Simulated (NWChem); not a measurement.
# Run report: CF3 (charge +1), energy and gradient calculation

CF3, charge +1, SMILES F[C+](F)F, computed with M06/pc-1, RKS (NWChem 7.3.0).

The run did not end well. The geometry comes from this level: PBE0-D4/def2-TZVP.

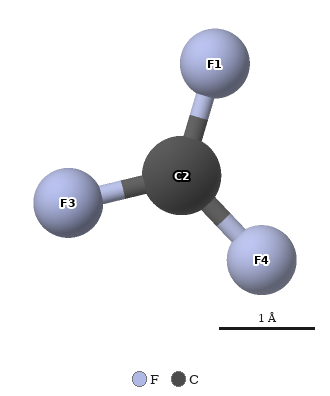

Figure 1. The input geometry (ball-and-stick view, seen at a tilt; atoms are numbered from 1 in the order of the input). Bond lengths as drawn: C–F 1.23 Å.

## The input
```python
from ase import Atoms
from ase.calculators.nwchem import NWChem

system = Atoms(['F', 'C', 'F', 'F'], positions=[
    [0.698600, -0.114600, 1.005400],
    [0.000000, 0.000000, -0.000000],
    [-0.609500, -0.973400, -0.439400],
    [-0.089000, 1.088000, -0.566000],
])

calc = NWChem(
    label='job',
    theory='dft',
    memory='2200 mb',
    basis='pc-1',
    basispar='spherical bse',
    charge=1,
    dft={'xc': 'm06', 'mult': '1', 'grid': 'fine', 'iterations': '3', 'mulliken': None, 'print': 'low'},
)
system.calc = calc

forces = system.get_forces()
e = system.get_potential_energy()
print(f"E = {e:.6f} eV")
print("forces (eV/A):")
for s, f in zip(system.symbols, forces):
    print(f"{s:2s} {f[0]:10.5f} {f[1]:10.5f} {f[2]:10.5f}")
```

## File job.nwi
```
title "job"

permanent_dir job

scratch_dir job

start job

geometry units angstrom nocenter noautosym noautoz
  F  6.9860000000000000e-01 -1.1459999999999999e-01 1.0054000000000001e+00
  C  0.0000000000000000e+00 0.0000000000000000e+00 -0.0000000000000000e+00
  F  -6.0950000000000004e-01 -9.7340000000000004e-01 -4.3940000000000001e-01
  F  -8.8999999999999996e-02 1.0880000000000001e+00 -5.6599999999999995e-01
end

charge 1

memory 2200 mb

basis spherical bse noprint
   * library pc-1
end

dft
  xc m06
  mult 1
  grid fine
  iterations 3
  mulliken
  print low
end

task dft gradient
```

Hardware: 1 thread of Intel Xeon (Granite Rapids), 160 GiB of memory available, shared host.

Run as:
```bash
export ASE_NWCHEM_COMMAND="nwchem PREFIX.nwi > PREFIX.nwo"
python run.py
```

## The program's output
```
0:dft gradient failed:Received an Error in Communication
--------------------------------------------------------------------------
MPI_ABORT was invoked on rank 0 in communicator MPI COMM 3 DUP FROM 0
  Proc: [[48609,0],0]
  Errorcode: -1

NOTE: invoking MPI_ABORT causes Open MPI to kill all MPI processes.
You may or may not see output from other processes, depending on
exactly when Open MPI kills them.
--------------------------------------------------------------------------
ase.calculators.calculator.CalculationFailed: Calculator "nwchem" failed with command "nwchem job.nwi > job.nwo" failed in . with error code 255
```

## Outcome

```json
{"quantity": "outcome", "value": "not converged"}
{"quantity": "wall time", "value": "1.9 s"}
{"quantity": "peak memory", "value": "0.11 GiB"}
```

## Diagnosis

Some settings of this run were drawn to be unusual or wrong (max_iter set to 3). The run did not converge. Its last values are not results. Notes on the run: dft gradient failed.
